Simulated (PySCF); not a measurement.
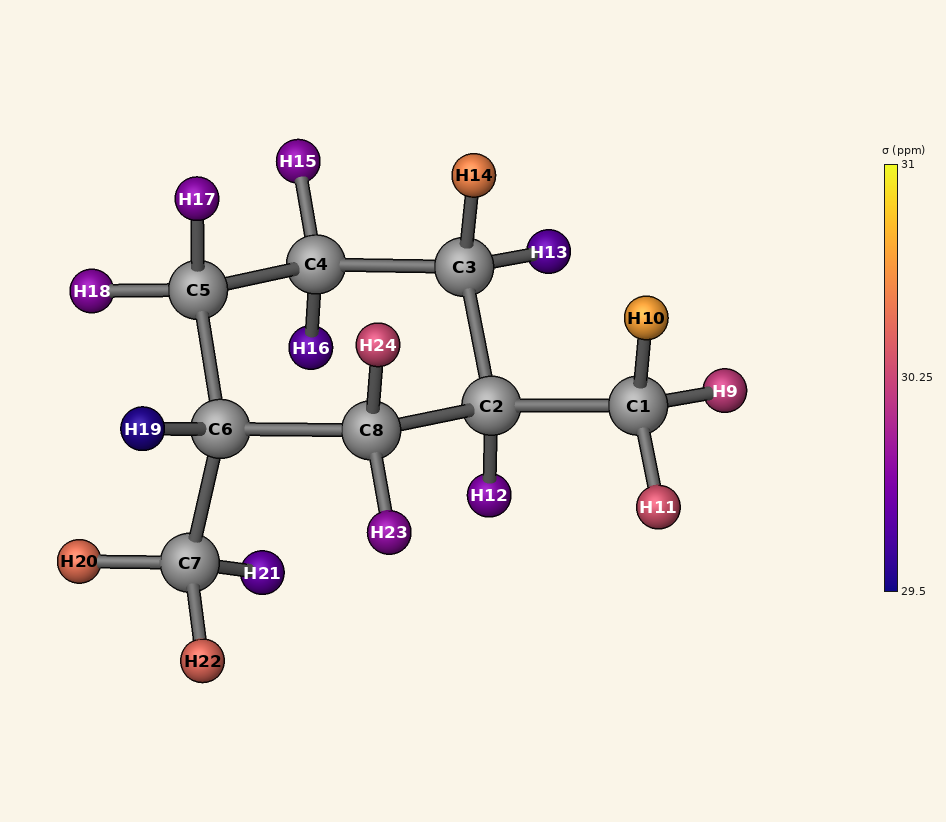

Atoms are coloured by their isotropic NMR shieldings (H only, the others grey). Computed geometry: PBE0-D3(BJ)/def2-SVP optimisation. No frequency run is at hand to confirm it as a minimum. Method: GIAO PBE0/pcSseg-1 NMR shielding, non-relativistic, IEF-PCM dichloromethane (PySCF 2.14.0).

Give the isotropic NMR shieldings of the H atoms atom by atom.

```
atom  σ (ppm)
  H9    30.21
 H10    30.69
 H11    30.32
 H12    29.89
 H13    29.75
 H14    30.56
 H15    29.92
 H16    29.74
 H17    29.91
 H18    29.92
 H19    29.55
 H20    30.48
 H21    29.78
 H22    30.43
 H23    29.95
 H24    30.28
```

The PBE0/pcSseg-1 NMR shielding run behind this (24 atoms in its input) took 32 s on one thread (processor not recorded).
